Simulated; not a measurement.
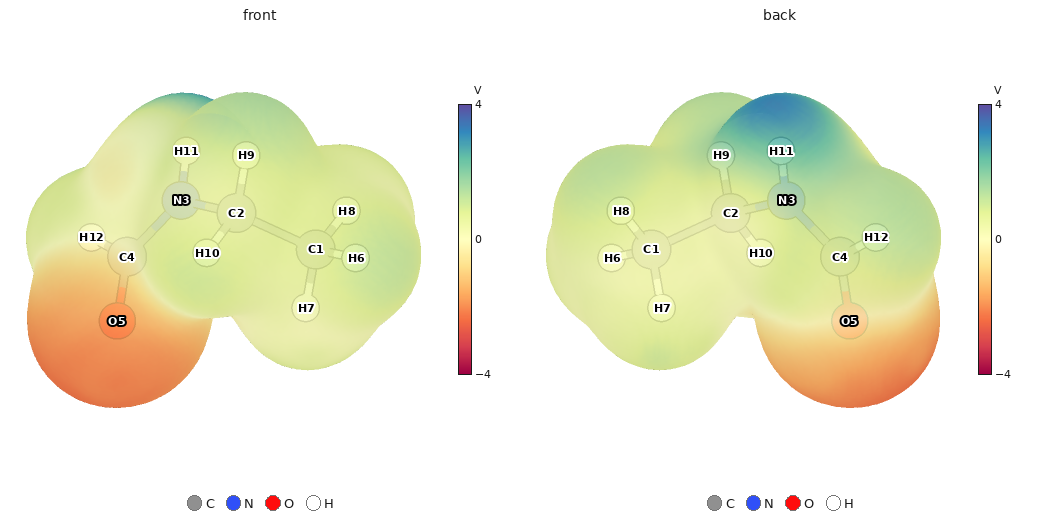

Figure. C3H7NO (SMILES CCNC=O). The molecular electrostatic potential painted on the density surface at 0.004 e/bohr³, seen from the front and from behind; the colour scale runs from red (negative) to blue (positive).

Geometry: PBE0-D4/def2-TZVP.

Computed with an electronic-structure code, RKS PBE0-D4/def2-TZVPP.

```
atom    x (Å)    y (Å)    z (Å)
   C  -0.9569   0.3682   1.1327
   C   0.4641   0.2611   0.6084
   N   0.5993  -0.6860  -0.4767
   C   0.4603  -0.3298  -1.7711
   O   0.2642   0.7971  -2.1654
   H  -1.0098   1.0945   1.9471
   H  -1.6300   0.6951   0.3383
   H  -1.3131  -0.5925   1.5131
   H   1.1511  -0.0325   1.4063
   H   0.7957   1.2274   0.2253
   H   0.6940  -1.6649  -0.2673
   H   0.5580  -1.1929  -2.4570
```

Describe the electrostatic potential map.

The most negative region (about −2.3 V, or −53 kcal/mol for a unit charge) lies over O5, the most positive (about +3.2 V, or +74 kcal/mol for a unit charge) over H11. O5 is a likely acceptor of a hydrogen bond.

Cost: the PBE0-D4/def2-TZVPP single point behind this (12 atoms in its input) took 1.8 s of wall time on 4 threads of Arm Neoverse V2. Launch command: `dft run in.yaml --threads 4 --pin off --events-out ev --progress --plain --max-ram 10444MiB`. The host was shared, so the time is rough. The program was a development build.
